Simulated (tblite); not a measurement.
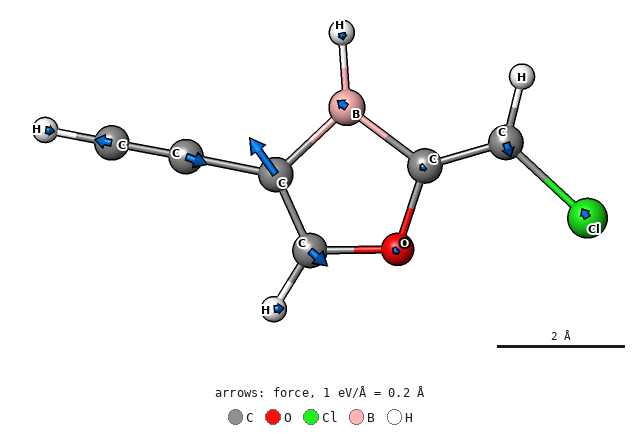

Starting geometry of C6H4BClO with the computed forces as blue arrows. Style: ball-and-stick. Shown face on.

All numbers below come from GFN2-xTB geometry optimisation, gas phase (tblite). 

**What follows when this structure is relaxed?**

It isn't relaxed: the largest force vector, on a C atom, is 3.66 eV/Å. The final displacements follow the starting forces only in part (cosine between the two patterns 0.36). Over 43 geometry steps the energy falls by 0.291 eV. The atom that moves furthest after the best rigid fit is an H atom (0.13 Å). By element the largest moves are H 0.13 Å, C 0.11 Å, Cl 0.08 Å, B 0.07 Å, O 0.05 Å. Some distances before and after: C–Cl 1.757 → 1.708 Å, C–C 1.316 → 1.363 Å, C–O 1.389 → 1.344 Å, C–C 1.449 → 1.409 Å. Among the angles between lasting bonds that change: O–C–H 122.7° → 114.8°, C–C–B 125.6° → 131.2°, C–C–H 124.2° → 128.9°. The run took 0.5 s on 1 thread of Arm Neoverse N1, on a shared host.
